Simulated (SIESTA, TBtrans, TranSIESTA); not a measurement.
# Transport through 5 layers of Rh in Ni(100), on the host's in-plane sites, part 2 of 4

How much does the conductance of 5 layers of Rh in Ni(100), on the host's in-plane sites change when one lead's moments are turned? The current runs along the third cell vector; the first and last atoms are layers of the leads.

SIESTA 5.4.2, TranSIESTA 5.4.2 and TBtrans 5.4.2; PBE, numerical atomic orbitals (SZP), PseudoDojo norm-conserving files converted to PSML; Green functions with half-infinite leads (the session's first sound run).

So far. Step 2 (Bulk run of the lead): SIESTA lists orbital radii in bohr. The longest on the lead's atoms, 6.17 bohr, is 3.26 Å, so two such orbitals overlap up to 6.53 Å; the nearest atoms of layers two apart are 8.97 Å apart. The projectors of the pseudopotentials let the Hamiltonian reach a little farther than the overlap.

## 3. The junction at zero bias, case parallel

This step: PBE, numerical atomic orbitals (SZP), PseudoDojo norm-conserving files converted to PSML; open system by non-equilibrium Green functions (TranSIESTA 5.4.2).

The scattering region is made self-consistent with the leads attached; the density comes from a contour in the complex plane, and the charge is free to flow in or out.

Contents of DEV.fdf:

```
SystemLabel DEV
NumberOfAtoms 18
NumberOfSpecies 2
%block ChemicalSpeciesLabel
  1 28 Ni
  2 45 Rh
%endblock ChemicalSpeciesLabel
LatticeConstant 1.0 Ang
%block LatticeVectors
  2.489016 0.000000 0.000000
  0.000000 2.489016 0.000000
  0.000000 0.000000 34.215769
%endblock LatticeVectors
AtomicCoordinatesFormat Ang
%block AtomicCoordinatesAndAtomicSpecies
  0.000000 0.000000 0.880000 1
  1.244508 1.244508 2.640000 1
  0.000000 0.000000 4.400000 1
  1.244508 1.244508 6.160000 1
  0.000000 0.000000 7.920000 1
  1.244508 1.244508 9.680000 1
  0.000000 0.000000 11.693577 2
  1.244508 1.244508 13.960731 2
  0.000000 0.000000 16.227885 2
  1.244508 1.244508 18.495039 2
  0.000000 0.000000 20.762192 2
  1.244508 1.244508 22.775769 1
  0.000000 0.000000 24.535769 1
  1.244508 1.244508 26.295769 1
  0.000000 0.000000 28.055769 1
  1.244508 1.244508 29.815769 1
  0.000000 0.000000 31.575769 1
  1.244508 1.244508 33.335769 1
%endblock AtomicCoordinatesAndAtomicSpecies
%block DM.InitSpin
  1 0.70
  2 0.70
  3 0.70
  4 0.70
  5 0.70
  6 0.70
  12 0.70
  13 0.70
  14 0.70
  15 0.70
  16 0.70
  17 0.70
  18 0.70
%endblock DM.InitSpin
XC.Functional GGA
XC.Authors PBE
PAO.BasisSize SZP
PAO.EnergyShift 0.01 Ry
PAO.SplitNorm 0.15
Mesh.Cutoff 300 Ry
ElectronicTemperature 300 K
Spin polarized
MaxSCFIterations 200
SCF.MustConverge true
SCF.DM.Tolerance 0.002
SCF.H.Tolerance 0.03 eV
TS.SCF.DM.Tolerance 0.0001
TS.SCF.H.Tolerance 2.205e-04 Ry
SCF.Mixer.Method Pulay
SCF.Mixer.Weight 0.05
SCF.Mixer.History 10
WriteMullikenPop 1
%block kgrid.MonkhorstPack
  10 0 0 0.0
  0 10 0 0.0
  0 0 2 0.0
%endblock kgrid.MonkhorstPack
%block TS.Elecs
  Left
  Right
%endblock TS.Elecs
%block TS.Elec.Left
  HS ELEC.TSHS
  DM-init bulk
  chemical-potential Left
  semi-inf-direction -A3
  electrode-position 1
  bulk true
  Eta 0.0001 eV
  Out-of-core true
  tbt.Out-of-core false
%endblock TS.Elec.Left
%block TS.Elec.Right
  HS ELEC.TSHS
  DM-init bulk
  chemical-potential Right
  semi-inf-direction +A3
  electrode-position end -1
  bulk true
  Eta 0.0001 eV
  Out-of-core true
  tbt.Out-of-core false
%endblock TS.Elec.Right
%block TS.ChemPots
  Left
  Right
%endblock TS.ChemPots
%block TS.ChemPot.Left
  mu V/2
  contour.eq
    begin
      C-Left
      T-Left
    end
%endblock TS.ChemPot.Left
%block TS.Contour.C-Left
  part circle
  from -130.0 eV + V/2 to -10 kT + V/2
  points 40
  method g-legendre
%endblock TS.Contour.C-Left
%block TS.Contour.T-Left
  part tail
  from prev to inf
  points 10
  method g-fermi
%endblock TS.Contour.T-Left
%block TS.ChemPot.Right
  mu -V/2
  contour.eq
    begin
      C-Right
      T-Right
    end
%endblock TS.ChemPot.Right
%block TS.Contour.C-Right
  part circle
  from -130.0 eV - V/2 to -10 kT - V/2
  points 40
  method g-legendre
%endblock TS.Contour.C-Right
%block TS.Contour.T-Right
  part tail
  from prev to inf
  points 10
  method g-fermi
%endblock TS.Contour.T-Right
TS.Elecs.Neglect.Principal true
TS.Contours.Eq.Pole 2.5 eV
%block TS.Contours.nEq
  neq
%endblock TS.Contours.nEq
%block TS.Contour.nEq.neq
  part line
  from -|V|/2 - 5 kT to |V|/2 + 5 kT
  delta 0.02 eV
  method mid-rule
%endblock TS.Contour.nEq.neq
Diag.ParallelOverK true
SaveElectrostaticPotential true
DM.UseSaveDM true
SolutionMethod transiesta
TS.Voltage 0 eV
TS.SCF.dQ.Converge false
TS.Contours.nEq.Eta 0.005 eV
```

Run with:

```bash
> OMP_NUM_THREADS=1 mpirun -n 4 siesta DEV.fdf > parallel.scf0.out
```

Log:

```text
[set-up: chosen lines alone; mixer, timer, moment and ruler lines and repeats of a warning are left out throughout]
                           *  WELCOME TO SIESTA  *
reinit: Reading from file DEV.fdf
reinit: System Label: DEV
Semicore shell(s) with  8 electrons included in the valence for Ni
Semicore shell(s) with  8 electrons included in the valence for Rh
# WARNING: This information might be incomplete!
siesta: System type = bulk
initatomlists: Number of atoms, orbitals, and projectors:     18   234   324
redata: Spin configuration                          = collinear
redata: Mesh Cutoff                                 =   300.0000 Ry
redata: Max. number of SCF Iter                     =      200
Total number of electrons:   319.000000
siesta: k-grid: Number of k-points = 116
Electrode: Left has very few k-points in the semi-infinite direction, at least 20 is recommended.
ts: Voltage                                         =    0.0000 Volts
ts: Electronic temperature                          =  300.000000 K
ts: Solution method                                 =    BTD
ts:           >> Electrodes <<
ts: >> Left
ts:   Semi-infinite direction for electrode         = negative wrt. E3
ts:   Chemical shift                                =    0.000000 eV
ts:   Electronic temperature                        =  300.000000 K
ts:   Bulk H, S in electrode region                 =    T
ts: >> Right
ts:   Semi-infinite direction for electrode         = positive wrt. E3
ts:   Chemical shift                                =    0.000000 eV
ts:   Electronic temperature                        =  300.000000 K
ts:   Bulk H, S in electrode region                 =    T
ts:            >> Residual contour <<
ts:    Number of poles                              =   16
ts:          >> Equilibrium contour <<
 Left principal cell is perfect!
 Right principal cell is perfect!
Attempting to read DM, EDM from TSDE file... Failed...
Attempting to read DM from file... Failed...
transiesta: Initialization run using siesta
InitMesh: MESH = 30 x 30 x 360 = 324000
InitMesh: Mesh cutoff (required, used) =   300.000   305.953 Ry
[...]
iscf     Eharris(eV)        E_KS(eV)     FreeEng(eV)     dDmax    Ef(eV) dHmax(eV)
   scf:    1   -75157.827272   -75242.275687   -75242.340092  0.917607 -0.882904 98.629875
   scf:    2   -38428.112603   -63295.663217   -63295.710746  0.421452 -2.412485**********
   scf:    3   -75496.027126   -75036.976350   -75037.043997  0.480564 -1.007132116.984101
   scf:    4   -75151.275214   -75220.893268   -75220.958426  0.134746 -1.119020124.462615
   scf:    5   -75262.881019   -75263.885792   -75263.946835  0.038401 -1.422804 32.711971
   scf:    6   -75265.479785   -75265.597412   -75265.658022  0.023519 -1.758654 27.681561
   scf:    7   -75223.673091   -75253.296963   -75253.358372  0.022027 -2.034384 51.166326
   scf:    8   -75253.620683   -75266.293310   -75266.355717  0.068034 -3.241568 69.738614
   scf:    9   -75284.243446   -75278.581142   -75278.645845  0.032944 -3.421643 33.283387
   scf:   10   -75281.900772   -75280.985319   -75281.050793  0.007857 -3.422805  9.784262
   scf:   11   -75281.060073   -75281.039367   -75281.104812  0.002022 -3.413928  8.832868
   scf:   12   -75276.841470   -75279.481696   -75279.546375  0.008923 -3.385168 27.207053
   scf:   13   -75281.051510   -75280.354825   -75280.419824  0.004069 -3.385354 20.206660
   scf:   14   -75281.799138   -75281.293096   -75281.358697  0.008501 -3.348452  7.627721
   scf:   15   -75281.492252   -75281.440309   -75281.505753  0.004208 -3.257019  1.573513
   scf:   16   -75281.424615   -75281.436317   -75281.501872  0.002001 -3.277626  2.122035
   scf:   17   -75281.449479   -75281.449786   -75281.515228  0.001334 -3.252943  0.284312
   scf:   18   -75281.444905   -75281.448400   -75281.513841  0.000500 -3.261616  0.888630
   scf:   19   -75281.447664   -75281.448072   -75281.513515  0.000065 -3.262019  0.969769
   scf:   20   -75281.452318   -75281.450344   -75281.515736  0.000970 -3.256437  0.707258
   scf:   21   -75281.452592   -75281.451636   -75281.517009  0.000863 -3.255823  0.485532
   scf:   22   -75281.452007   -75281.451988   -75281.517361  0.000563 -3.255735  0.497468
   scf:   23   -75281.458577   -75281.455362   -75281.520531  0.003893 -3.246170  0.450063
   scf:   24   -75281.455344   -75281.455437   -75281.520620  0.000283 -3.246922  0.328522
[... further lines left out ...]
ts-q:   174.756    71.762     0.245    71.762     0.237 -0.412E-05  0.100E+02
ts-scf:   13   -86796.344827   -86796.333118   -86796.333118  0.000442 -3.238318  0.016492
ts-q:   174.756    71.762     0.246    71.762     0.237  0.271E-03  0.100E+02
ts-scf:   14   -86796.344456   -86796.338753   -86796.338753  0.000478 -3.238318  0.009658
ts-q:   174.756    71.762     0.246    71.762     0.237  0.258E-03  0.100E+02
ts-scf:   15   -86796.336513   -86796.337634   -86796.337634  0.000139 -3.238318  0.012228
ts-q:   174.755    71.762     0.246    71.762     0.237  0.134E-03  0.101E+02
ts-scf:   16   -86796.341635   -86796.339631   -86796.339631  0.001592 -3.238318  0.024349
ts-q:   174.756    71.762     0.246    71.762     0.237  0.619E-03  0.101E+02
ts-scf:   17   -86796.332059   -86796.335774   -86796.335774  0.001481 -3.238318  0.021068
ts-q:   174.756    71.762     0.246    71.762     0.237  0.395E-03  0.101E+02
ts-scf:   18   -86796.336568   -86796.336199   -86796.336199  0.000246 -3.238318  0.008779
ts-q:   174.756    71.762     0.246    71.762     0.237  0.378E-03  0.101E+02
ts-scf:   19   -86796.340106   -86796.338155   -86796.338155  0.000051 -3.238318  0.012526
ts-q:   174.756    71.762     0.246    71.762     0.237  0.347E-03  0.101E+02
ts-scf:   20   -86796.329132   -86796.333648   -86796.333648  0.000185 -3.238318  0.012987
ts-q:   174.756    71.762     0.245    71.762     0.237  0.489E-03  0.101E+02
ts-scf:   21   -86796.318693   -86796.326139   -86796.326139  0.001328 -3.238318  0.008874
ts-q:   174.756    71.762     0.245    71.762     0.237  0.409E-03  0.101E+02
ts-scf:   22   -86796.325985   -86796.326072   -86796.326072  0.000049 -3.238318  0.004621
ts-q:   174.756    71.762     0.245    71.762     0.237  0.371E-03  0.101E+02
ts-scf:   23   -86796.322270   -86796.324175   -86796.324175  0.000108 -3.238318  0.005759
ts-q:   174.756    71.762     0.245    71.762     0.237  0.400E-03  0.101E+02
ts-scf:   24   -86796.324053   -86796.324111   -86796.324111  0.000065 -3.238318  0.002618
SCF Convergence by DM+H criterion
max |DM_out - DM_in|         :     0.0000652238
max |H_out - H_in|      (eV) :     0.0026183974
     Q(TS) - Q(dev)          :     0.0003998610
SCF cycle converged after 24 iterations
[...]
siesta: E_KS(eV) =           -75281.6070
[...]
Max    0.422486    constrained
[...]
Max    0.422486    constrained
[...]
transiesta: Charge distribution, target =    319.00000
Total charge                  [Q]  :    164.56002    154.44038    319.00040
Device                        [D]  :     89.57474     85.18104
Left                          [E1] :    37.30909     34.45331
Left                 / device [C1] :     0.12619      0.11927
Right                         [E2] :    37.30909     34.45331
Right                / device [C2] :     0.11965      0.11711
Other                         [O]  :      0.12125      0.11635
Excess charge                [dQ]  :  3.99861E-04
[...]
siesta: Final energy (eV):
siesta:  Band Struct. =  -11286.450049
siesta:       Kinetic =   33532.801539
siesta:       Hartree =   37024.067079
siesta:         Edftu =       0.000000
siesta:       Eso     =       0.000000
siesta:    Ext. field =       0.000000
siesta:         Exch. =   -9638.959039
siesta:         Corr. =    -545.553413
siesta:     Bulk bias =       0.000000
siesta:   Exch.-corr. =  -10184.512452
siesta:  Ion-electron = -108840.694924
siesta:       Ion-ion =  -26813.268204
siesta:       Ekinion =       0.000000
siesta: D3 dispersion =       0.000000
siesta:         Total =  -75281.606962
ts:         E-dN  =       0.000000
ts:     Band Stru =   -5923.132626
ts:       Kinetic =   16158.533954
ts:      Ion-elec = -102981.144488
ts:         Total =  -86796.324111
siesta:         Fermi =      -3.238318
siesta: Atomic forces (eV/Ang):
siesta:      1   -0.000000   -0.000000    0.002343
siesta:      2   -0.000000    0.000000   -0.003374
siesta:      3    0.000000   -0.000000   -0.049888
siesta:      4   -0.000000    0.000000    0.124643
siesta:      5    0.000000   -0.000000   -0.179694
siesta:      6    0.000000    0.000000    0.422486
siesta:      7   -0.000000   -0.000000    0.284656
siesta:      8   -0.000000   -0.000000    0.082084
siesta:      9   -0.000000   -0.000000    0.002230
siesta:     10   -0.000000   -0.000000   -0.083774
siesta:     11   -0.000000   -0.000000   -0.289831
siesta:     12    0.000000    0.000000   -0.418557
siesta:     13    0.000000    0.000000    0.101632
siesta:     14    0.000000   -0.000000    0.045967
siesta:     15   -0.000000    0.000000   -0.061104
siesta:     16    0.000000    0.000000    0.021453
siesta:     17   -0.000000    0.000000    0.004200
siesta:     18   -0.000000    0.000000   -0.002026
siesta: ----------------------------------------
siesta:    Tot    0.000000    0.000000    0.003445
[...]
WARNING: BASIS_ENTHALPY and BASIS_HARRIS_ENTHALPY files are deprecated. They will be removed in future releases.
[...]
Mulliken Atomic Populations:
Atom #   charge [q] valence [e]      Sz [e]  Species
     1     0.000000   18.000000    0.715172  Ni
     2    -0.000003   18.000003    0.715170  Ni
     3    -0.000200   18.000200    0.715243  Ni
     4    -0.003729   18.003729    0.716113  Ni
     5    -0.052498   18.052498    0.746034  Ni
     6     0.208148   17.791852    0.734335  Ni
     7    -0.167677   17.167677    0.280387  Rh
     8     0.016078   16.983922    0.078295  Rh
     9    -0.000666   17.000666    0.012678  Rh
    10     0.016075   16.983925    0.078212  Rh
    11    -0.167572   17.167572    0.280417  Rh
    12     0.208839   17.791161    0.733787  Ni
    13    -0.047527   18.047527    0.740491  Ni
    14    -0.010087   18.010087    0.713797  Ni
    15     0.000590   17.999410    0.714156  Ni
    16    -0.000169   18.000169    0.715006  Ni
    17    -0.000002   18.000002    0.715172  Ni
    18    -0.000000   18.000000    0.715172  Ni
-------------------------------------------
 Total    -0.000400               10.119638
[...]
Job completed
Job completed
```

Elapsed: 4.8 min, on 4 MPI ranks of Arm Neoverse V2, shared host; peak memory 0.93 GiB.

This step gave:

* orbitals: 234
* excess charge of the open region: 4.00e-4 e

Mulliken moment by atom:

| atom | Mulliken moment (μB) |
| --- | --- |
| Ni1 | 0.716 |
| Ni2 | 0.716 |
| Ni3 | 0.716 |
| Ni4 | 0.716 |
| Ni5 | 0.746 |
| Ni6 | 0.734 |
| Rh7 | 0.280 |
| Rh8 | 0.078 |
| Rh9 | 0.013 |
| Rh10 | 0.078 |
| Rh11 | 0.280 |
| Ni12 | 0.733 |
| Ni13 | 0.740 |
| Ni14 | 0.714 |
| Ni15 | 0.714 |
| Ni16 | 0.715 |
| Ni17 | 0.716 |
| Ni18 | 0.716 |

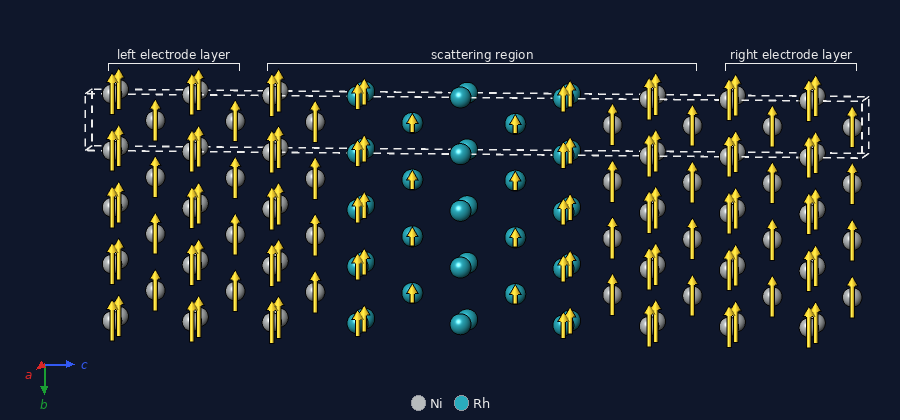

Mulliken moment as arrows, the longest 0.746 μB. Up and down stand for the sign. Arrows give size and sign along the axis of quantisation, drawn up and down the page. Each arrow also spans its atom, so small moments look longer than they are. 1×4×1 cells are drawn. Some periodic images of atoms are drawn too.

The open region is not held to a fixed charge; it ends 4.0e-4 electron over neutrality, which is small.

(Part 2 of 4 ends here.)

[Logs are printed without paths, hosts, clocks, repeated set-up lines and the standing remarks that a program may print on its own settings, such as how far it seeks lower states.]

[Hosts, paths, dates, database ids (printed as entryN), source tags and the programs' standing remarks are cut or masked in the printed files.]

[The hand estimate by Mott's formula is printed only where it lies within 25 % of the full integral.]
